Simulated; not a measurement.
## Zr2CO2 (MXene monolayer): converging the G0W0 gap

How do accuracy and time trade against each other in G0W0 on Zr2CO2 (MXene monolayer)?

Program: an electronic-structure code. Level of theory: G0W0 on PBE, plane waves, PAW; PAW set soft_1. Results are calculated unless marked as measured.

## Step 1: Starting point

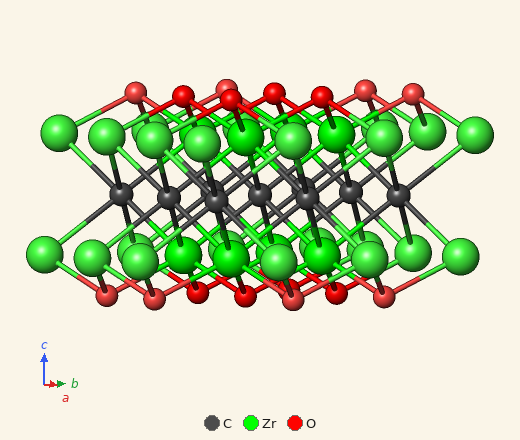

The cell as given, from the side, with the c axis up (carbon dark grey, zirconium green, oxygen red). 2×2×1 cells are drawn. Some periodic images of atoms are drawn too.

The cell holds 5 atoms: 1 C, 2 Zr and 2 O. Cell: a = 3.292 Å, b = 3.292 Å, c = 32.500 Å, α = 90.0°, β = 90.0°, γ = 120.0°. Vacuum lies along c.

The structure was relaxed with PBE-D3(BJ). The runs that relaxed it are not among those shown. The Coulomb interaction is cut off across the vacuum.

## Step 2: 102 empty bands, screening to 28 eV

Now the one-shot GW correction: screening in the RPA, then the self-energy of the levels asked for. This step takes PAW set soft_1 files.

input.yaml

```yaml
crystal:
  lattice:
    - [3.2917519878, 0.0, 0.0]
    - [-1.6458759939, 2.8507408444, 0.0]
    - [0.0, 0.0, 32.5]
  atoms:
    - { symbol: C, position: [0.0, 0.0, 0.5] }
    - { symbol: Zr, position: [0.3333333333, 0.6666666667, 0.5429105821] }
    - { symbol: Zr, position: [0.6666666667, 0.3333333333, 0.4570894179] }
    - { symbol: O, position: [0.6666666667, 0.3333333333, 0.5713393751] }
    - { symbol: O, position: [0.3333333333, 0.6666666667, 0.4286606249] }
  periodic: [true, true, false]
kpoints:
  mp_grid: { grid: [6, 6, 1] }
hamiltonian:
  xc: pbe
  pseudopotentials: { kind: paw, paw: { folder: soft_1 } }
scf:
  occupations: { method: fixed }
gw:
  n_empty_bands: 102
  ecut_chi: 28
  qp_bands: [v2, c2]
  qp_kpoints: band_edges
  screening: { model: contour_deformation }
```

Started as:

```bash
$ dft run input.yaml --threads 4 --pin off --max-ram 17510MiB --backend cpu --events-out ev --progress --plain --runs-dir out
```

Numbers of over 12 decimals in the logs are rounded to 6 here.

What it wrote:

```text
Engine: dft, aarch64-unknown-linux-gnu
Pseudopotentials: kind: paw
Pseudopotential: C, paw, valence charge 4, recommended cutoff 420 eV (normal), soft_1/C.paw
Pseudopotential: Zr, paw, valence charge 12, recommended cutoff 420 eV (normal), soft_1/Zr.paw
Pseudopotential: O, paw, valence charge 6, recommended cutoff 420 eV (normal), soft_1/O.paw
Functional definition: PBE
  parameter kappa = 0.804
  parameter beta = 0.066725
  exchange = pbe_x(kappa = kappa, mu = beta*pi^2/3)
  correlation = pbe_c(beta = beta)
Crystal: 5 atoms, lattice volume = 304.978 Å³
Basis set: ecut = 420 eV, 6073 PW (Γ)
Bands: 25, of which v1, the nominal top of the filled ones, is band 20 counted from 1 (19 counted from 0)
Symmetry: 12 space group operations
Space group: P-3m1 (ITA 164), of the structure as read, at distance tolerance 6.7e-5 Å
k-points: 7 of 36
Non-local potential: C, projectors of the file, l = 0: 2, l = 1: 2, l = 2: 1
Non-local potential: Zr, projectors of the file, l = 0: 3, l = 1: 2, l = 2: 2, l = 3: 1
Non-local potential: O, projectors of the file, l = 0: 2, l = 1: 2, l = 2: 1
PAW form: soft (Blöchl's): semilocal exchange-correlation on the pseudo side does not see the compensation charge
PAW one-centre angular grid: C, 110 points (default); XC on 64 Gauss nodes
PAW one-centre angular grid: Zr, 590 points (default); XC on 64 Gauss nodes
PAW one-centre angular grid: O, 110 points (default); XC on 64 Gauss nodes
Initial density: superposition of atomic densities (neutral atoms: chi_scale 0, normalization atom)
Initial wavefunctions: pseudopotential atomic-orbital guess
Functional: x = pbe(κ = 0.804, μ = 0.219515), c = pbe(β = 0.066725)
SCF iter   1: F=—  HF=-9766.247344 eV  |F-HF|=—  |Δ(HF+E_count)|=         —  Δρ=7.99e-2  dr2=2.51e1  ethr=3.10e-3  ⟨swp⟩=7.7  Hψ=1070  notcnv=0  defer=18
preconditioner: auto → Resta (q_TF=auto, 1.945 Å⁻¹)  ε∞=1.5  [insulator: Δε(μ)=3.093 eV  Ē_g=17.386 eV  n_scr=20 (ndim 8)  ℏωp=12.8 eV  f_vac=0.744  ε∞_Penn≈1.5  vacuum switching on, ρ_ref=2.2e-2 e/Å³]
SCF iter   2: F=—  HF=-9761.422285 eV  |F-HF|=—  |Δ(HF+E_count)|=    4.83e0  Δρ=5.59e-2  dr2=8.02e0  ethr=3.10e-3  ⟨swp⟩=5.3  Hψ=624  notcnv=0  defer=17
SCF iter   3: F=—  HF=-9759.749854 eV  |F-HF|=—  |Δ(HF+E_count)|=    1.67e0  Δρ=1.25e-2  dr2=4.66e-1  ethr=3.10e-3  ⟨swp⟩=4.1  Hψ=521  notcnv=0  defer=18
SCF iter   4: F=—  HF=-9759.750639 eV  |F-HF|=—  |Δ(HF+E_count)|=   7.86e-4  Δρ=1.02e-2  dr2=4.19e-1  ethr=1.16e-3  ⟨swp⟩=2.9  Hψ=325  notcnv=0  defer=19
SCF iter   5: F=—  HF=-9759.688541 eV  |F-HF|=—  |Δ(HF+E_count)|=   6.21e-2  Δρ=2.25e-3  dr2=1.47e-2  ethr=1.05e-3  ⟨swp⟩=2.9  Hψ=310  notcnv=0  defer=20
SCF iter   6: F=—  HF=-9759.688227 eV  |F-HF|=—  |Δ(HF+E_count)|=   3.14e-4  Δρ=7.22e-4  dr2=1.23e-3  ethr=3.68e-5  ⟨swp⟩=3.7  Hψ=410  notcnv=0  defer=20
SCF iter   7: F=—  HF=-9759.688485 eV  |F-HF|=—  |Δ(HF+E_count)|=   2.58e-4  Δρ=4.32e-4  dr2=4.34e-4  ethr=3.09e-6  ⟨swp⟩=2.9  Hψ=338  notcnv=0  defer=20
SCF iter   8: F=—  HF=-9759.688416 eV  |F-HF|=—  |Δ(HF+E_count)|=   6.88e-5  Δρ=2.16e-4  dr2=1.07e-4  ethr=1.08e-6  ⟨swp⟩=3.1  Hψ=290  notcnv=0  defer=21
SCF iter   9: F=—  HF=-9759.688397 eV  |F-HF|=—  |Δ(HF+E_count)|=   1.91e-5  Δρ=7.42e-5  dr2=1.31e-5  ethr=2.67e-7  ⟨swp⟩=2.6  Hψ=256  notcnv=0  defer=20
SCF iter  10: F=—  HF=-9759.688394 eV  |F-HF|=—  |Δ(HF+E_count)|=   2.94e-6  Δρ=8.26e-6  dr2=1.82e-7  ethr=3.28e-8  ⟨swp⟩=3.3  Hψ=347  notcnv=0  defer=19
SCF iter  11: F=-9759.688394 eV  HF=-9759.688394 eV  |F-HF|=2.13e-9  |Δ(HF+E_count)|=   2.20e-8  Δρ=1.47e-6  dr2=3.30e-9  ethr=2.50e-10  ⟨swp⟩=17.7  Hψ=1089  notcnv=0
SCF 1 converged in 11 iterations: F = -9759.688394 eV  dr2 = 3.30e-9
  greatest PAW one-centre occupation: 0.997 electrons in one spin orbital (limit 2), on the Zr atom at site 2 (counted from 0), in its partial waves of l = 0
NSCF: frozen V_eff on 7 k-points
G₀W₀ screening: q 1/7
[... further progress lines ...]
SCF converged after 11 iterations
Free energy (F): -9759.688394 eV
Harris-Foulkes:  -9759.688394 eV  (|F-HF|=2.13e-9)
Internal energy: -9759.688394 eV  (E = F + TS)
E sigma→0 (E₀):  -9759.688394 eV
Fermi energy:    -5.356392 eV
--- Per-component energies (eV) ---
  E_band       = -883.824417
  E_kinetic    = 1057.156074
  E_local      = -96467.476962  (includes V_loc(G=0)·N_el)
  E_nonlocal   = 272.588922
  E_hartree    = 47572.430685
  E_xc         = -502.682526
  E_vxc        = -610.199889  (∫ρ·V_xc dr)
  E_paw        = -6351.314605  (= ΣΔE_a)
  E_vpaw       = -280.750974  (= ΣTr[D̂ρ^β])
  E_aug_tail   = 0.001509  (compensation charges beyond the density's cutoff)
  E_ewald      = 44659.608509
  E_smearing   = -0.000000  (= −TS)
  E_closure    = 0.000000  (closes the sum)
  Σ components = -9759.688394   (vs F -9759.688394, Δ=0.00e0)
--- Band table (eV; the first three rows and the last of 7) ---
  k-point 0: bands = [... 16 lower, -9.5323, -6.5507, -5.3564, -5.3564, -3.5006, -3.5006, -3.0776, -2.0809, ... 1 higher]
  k-point 1: bands = [... 16 lower, -9.1820, -6.8936, -6.2665, -6.0468, -3.8296, -2.6501, -2.5313, -1.7891, ... 1 higher]
  k-point 2: bands = [... 16 lower, -9.1203, -7.8483, -6.6981, -6.4427, -4.2349, -2.0634, -1.8077, -1.3144, ... 1 higher]
  k-point 6: bands = [... 16 lower, -9.0016, -7.6388, -7.6156, -7.6156, -3.1962, -2.2683, -2.2683, -1.4477, ... 1 higher]
--- G₀W₀: contour deformation, 7 samples at zero and on the imaginary axis and 2 off it, 36 q-points, 102 empty bands' worth ---
  eigenvalues of the whole cell's RPA ε∞ on this k-mesh (on a slab, of 1 + 4πα/V) = 1.1673, 3.8022, 3.8022; static W/v taken at q = 0 is 0.469458
  bands read: the sum over 122 bands ends inside a degenerate multiplet in 1 slot, whose members it reads at an even weight; the widest, k=0: bands 122 to 123 (counted from 1) at 1/2 each
  gw.qp_kpoints: band_edges: 5 of 7 stored k-points solved, in 1 pass; an edge of the gap read off the rows below is read off those points alone
    valence top: of the k-points left out ik 4 came nearest to being solved in a further pass, in band 20 (counted from 1, as in the quasiparticle table): it holds the edge there only if its correction is more favourable than any solved in that band by at least 1.135 eV; those differ by 0.341 eV
    conduction bottom: of the k-points left out ik 4 came nearest to being solved in a further pass, in band 21 (counted from 1, as in the quasiparticle table): it holds the edge there only if its correction is more favourable than any solved in that band by at least 0.727 eV; those differ by 0.294 eV
  `?` marks the rows in doubt; gw_qp.tsv's column doubts and the gw_qp event give each row's grounds
    ik  band        ε_KS         Σx   Σc(E_QP)       V_xc       Z   E_QP_lin       E_QP  E_QP is
     0    19     -5.3564   -18.7007     2.2167   -16.8506  0.7395    -4.9935    -4.9899  root
     0    20     -5.3564   -18.7007     2.2167   -16.8506  0.7395    -4.9935    -4.9899  root
     0    21     -3.5006   -11.0418    -4.3340   -16.7041  0.7428    -2.0726    -2.1722  root
     0    22     -3.5006   -11.0418    -4.3340   -16.7041  0.7428    -2.0726    -2.1722  root
     1    19     -6.2665   -20.0608     3.0207   -17.1292  0.7292    -6.1777    -6.1774  root
     1    20     -6.0468   -17.8784     2.0326   -16.1985  0.7351    -5.6978    -5.6942  root
     1    21     -3.8296   -11.2432    -3.9045   -16.3405  0.7455    -2.5642    -2.6369  root
     1    22     -2.6501   -11.4980    -4.5329   -17.3761  0.7279    -1.1863    -1.3050  root ?
     2    19     -6.6981   -19.5138     2.9382   -16.7205  0.7253    -6.5540    -6.5533  root
     2    20     -6.4427   -18.1939     2.3748   -16.1202  0.7304    -6.1443    -6.1416  root
     2    21     -4.2349   -12.1667    -3.3347   -16.5828  0.7458    -3.1011    -3.1535  root
     2    22     -2.0634   -10.9017    -4.8814   -17.1235  0.7212    -0.6278    -0.7230  root
     3    19     -6.6970   -19.8592     3.0928   -16.8901  0.7248    -6.5739    -6.5733  root
     3    20     -6.3670   -18.7924     2.5824   -16.4770  0.7308    -6.1021    -6.1000  root
     3    21     -4.4139   -12.4568    -3.1482   -16.6391  0.7461    -3.3340    -3.3797  root
     3    22     -2.1821   -10.9382    -4.8936   -17.1564  0.7196    -0.7639    -0.8576  root
     6    19     -7.6156   -20.7173     3.4914   -17.2512  0.7076    -7.5903    -7.5902  root
     6    20     -7.6156   -20.7173     3.4914   -17.2512  0.7076    -7.5903    -7.5902  root
     6    21     -3.1962   -11.3950    -4.4108   -17.1034  0.7384    -1.7973    -1.8986  root ?
     6    22     -2.2683   -10.3472    -4.8599   -16.5344  0.7254    -0.8285    -0.9411  root ?
```

Wall time 17 s (4 threads of Arm Neoverse V1, shared host); peak memory 0.75 GiB; 63 s of CPU time.

Reading the cycles: dr2 is the Hartree energy of the density residual (eV), the measure of convergence; HF is the Harris–Foulkes estimate of the energy, which meets the free energy F at convergence.

This step gave:

```yaml
bands_summed: 122
plane_waves_in_the_screening_matrix: 131
q_points_in_the_mesh: 36
g0w0_gap_on_the_mesh: 1.610 eV
k_of_the_valence_top: 0, 0, 0
k_of_the_conduction_bottom: 0, -0.5, 0
starting_gap_on_the_mesh: 0.9425 eV
z_at_the_valence_top: 0.7395
z_at_the_conduction_bottom: 0.7461
least_direct_g0w0_gap_on_the_computed_points: 2.720 eV
```

The gap on the mesh goes from 0.94 eV to 1.61 eV, a correction of +0.67 eV. Between the two edge states, bare exchange in place of the xc potential would open the gap by 6.03 eV, and correlation takes back 5.36 eV.

## Step 3: 244 empty bands, screening to 50 eV

Bands and screening cutoff are moved together, since each hides the error of the other.

Changes to input.yaml since step 2:

```diff
@@ -19,5 +19,6 @@
   occupations: { method: fixed }
+  convergence: { dr2_threshold: 1.0e-10 }
 gw:
-  n_empty_bands: 102
-  ecut_chi: 28
+  n_empty_bands: 244
+  ecut_chi: 50.0
   qp_bands: [v2, c2]
```

What it wrote:

```text
[...]
Crystal: 5 atoms, lattice volume = 304.978 Å³
Basis set: ecut = 420 eV, 6073 PW (Γ)
Bands: 25, of which v1, the nominal top of the filled ones, is band 20 counted from 1 (19 counted from 0)
Symmetry: 12 space group operations
[...]
k-points: 7 of 36
[...]
SCF iter   1: F=—  HF=-9766.247344 eV  |F-HF|=—  |Δ(HF+E_count)|=         —  Δρ=7.99e-2  dr2=2.51e1  ethr=3.10e-3  ⟨swp⟩=7.7  Hψ=1070  notcnv=0  defer=18
[...]
SCF iter  14: F=-9759.688394 eV  HF=-9759.688394 eV  |F-HF|=9.09e-12  |Δ(HF+E_count)|=  9.82e-11  Δρ=7.35e-8  dr2=3.36e-11  ethr=1.00e-12  ⟨swp⟩=3.3  Hψ=374  notcnv=0
SCF 1 converged in 14 iterations: F = -9759.688394 eV  dr2 = 3.36e-11
[...]
NSCF: frozen V_eff on 7 k-points
G₀W₀ screening: q 1/7
[... further progress lines ...]
SCF converged after 14 iterations
Free energy (F): -9759.688394 eV
[...]
Internal energy: -9759.688394 eV  (E = F + TS)
E sigma→0 (E₀):  -9759.688394 eV
Fermi energy:    -5.356355 eV
[...]
--- Band table (eV; the first three rows and the last of 7) ---
  k-point 0: bands = [... 16 lower, -9.5323, -6.5507, -5.3564, -5.3564, -3.5005, -3.5005, -3.0776, -2.0809, ... 1 higher]
  k-point 1: bands = [... 16 lower, -9.1820, -6.8935, -6.2665, -6.0468, -3.8296, -2.6501, -2.5313, -1.7891, ... 1 higher]
  k-point 2: bands = [... 16 lower, -9.1202, -7.8483, -6.6981, -6.4426, -4.2349, -2.0634, -1.8076, -1.3144, ... 1 higher]
  k-point 6: bands = [... 16 lower, -9.0015, -7.6388, -7.6156, -7.6156, -3.1962, -2.2683, -2.2683, -1.4476, ... 1 higher]
[...]
0    19     -5.3564   -18.7007     2.0021   -16.8506  0.7284    -5.2051    -5.2044  root
     0    20     -5.3564   -18.7007     2.0021   -16.8506  0.7284    -5.2051    -5.2044  root
     0    21     -3.5005   -11.0418    -4.6351   -16.7041  0.7369    -2.4224    -2.4733  root
     0    22     -3.5005   -11.0418    -4.6351   -16.7041  0.7369    -2.4224    -2.4733  root
     1    19     -6.2665   -20.0608     2.8993   -17.1291  0.7183    -6.2988    -6.2988  root
     1    20     -6.0468   -17.8784     1.7770   -16.1984  0.7257    -5.9500    -5.9497  root
     1    21     -3.8296   -11.2432    -4.1528   -16.3405  0.7385    -2.8444    -2.8852  root
     1    22     -2.6501   -11.4980    -4.8138   -17.3761  0.7216    -1.5233    -1.5858  root
[...]
6    19     -7.6156   -20.7173     3.3857   -17.2512  0.6967    -7.6962    -7.6960  root
     6    20     -7.6156   -20.7173     3.3857   -17.2512  0.6967    -7.6962    -7.6960  root
     6    21     -3.1962   -11.3950    -4.6519   -17.1034  0.7309    -2.0812    -2.1397  root
     6    22     -2.2683   -10.3472    -5.1603   -16.5343  0.7198    -1.1834    -1.2413  root
```

Run time: 43 s. Hardware: 4 threads; peak memory 1.4 GiB.

Numbers from this step:

```yaml
bands_summed: 264
plane_waves_in_the_screening_matrix: 211
q_points_in_the_mesh: 36
g0w0_gap_on_the_mesh: 1.660 eV
k_of_the_valence_top: 0, 0, 0
k_of_the_conduction_bottom: 0, -0.5, 0
starting_gap_on_the_mesh: 0.9425 eV
z_at_the_valence_top: 0.7284
z_at_the_conduction_bottom: 0.7377
least_direct_g0w0_gap_on_the_computed_points: 2.731 eV
```

Against the run with 6×6×1 mesh, 102 empty bands, screening to 28 eV, PAW set soft_1 files, the gap moves by +0.05 eV.

## Step 4: Side by side

Times are wall times on 4 threads of Arm Neoverse V1, shared host, good to a factor of about two.

| mesh | files | frequency | bands summed | cutoff (eV) | start (eV) | G0W0 (eV) | time | host memory (GiB) |
| --- | --- | --- | --- | --- | --- | --- | --- | --- |
| 6×6×1 | PAW set soft_1 | contour deformation | 122 | 28 | 0.943 | 1.610 | 17 s | 0.75 |
| 6×6×1 | PAW set soft_1 | contour deformation | 264 | 50 | 0.943 | 1.660 | 43 s | 1.4 |

The parts of the quasiparticle energy at the two band edges (eV; QP = start + Σx + Σc − Vxc):

| run | edge | start | Σx | Σc | Vxc | Z | QP |
| --- | --- | --- | --- | --- | --- | --- | --- |
| 122 bands | valence top | -5.36 | -18.70 | 2.22 | -16.85 | 0.74 | -4.99 |
| 122 bands | conduction bottom | -4.41 | -12.46 | -3.15 | -16.64 | 0.75 | -3.38 |
| 264 bands | valence top | -5.36 | -18.70 | 2.00 | -16.85 | 0.73 | -5.20 |
| 264 bands | conduction bottom | -4.41 | -12.46 | -3.31 | -16.64 | 0.74 | -3.54 |

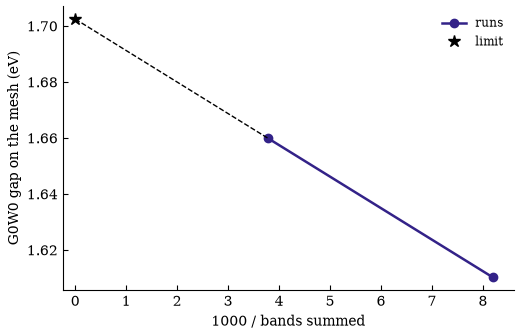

The gap against one over the number of bands; the dashed line carries the two highest rungs to the limit.

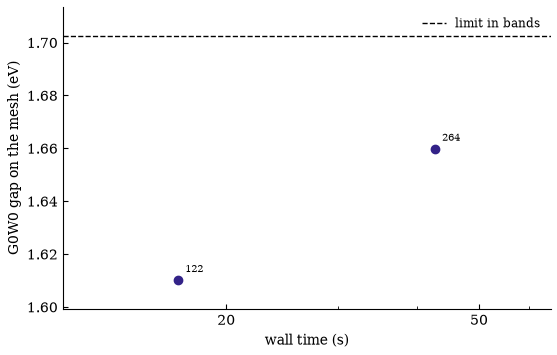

Result against wall time.

## Step 5: Summary of results

```
122 bands, 28 eV                    : 1.610 eV
264 bands, 50 eV                    : 1.660 eV
estimated limit in bands and cutoff : 1.70 eV
mesh and start                      : 6×6×1, PBE
```

What this shows: A line in one over the bands through the two rungs gives 1.70 eV, +0.04 eV from the top rung; with two points alone it is an unchecked estimate. The rungs stand 0.09 eV (122 bands) and 0.04 eV (264 bands) from it. From 122 to 264 bands the gap moves by +0.05 eV while the time grows 2.5-fold. Σc changes by −0.21 eV at the valence top and −0.16 eV at the conduction bottom, so the levels themselves move more than the gap between them. The mesh in the plane is coarse for a sheet; gap and any exciton binding can still move on denser ones. The many-body steps are scalar-relativistic: spin-orbit coupling is not in them.

[Paths, hosts, dates, memory and timing lines, banners, echoed tables and standing remarks are left out of the program output.]

[Logs are printed without paths, hosts, clocks, repeated set-up lines and the standing remarks that a program may print on its own settings, such as how far it seeks lower states.]

[Runs of the session that timed out or met a known fault of the program may be left out.]

[Cells called generated may have been cut or substituted from an entry of the Crystallography Open Database or the Materials Project.]

[Hosts, paths, dates, database ids (printed as entryN), source tags and the programs' standing remarks are cut or masked in the printed files.]
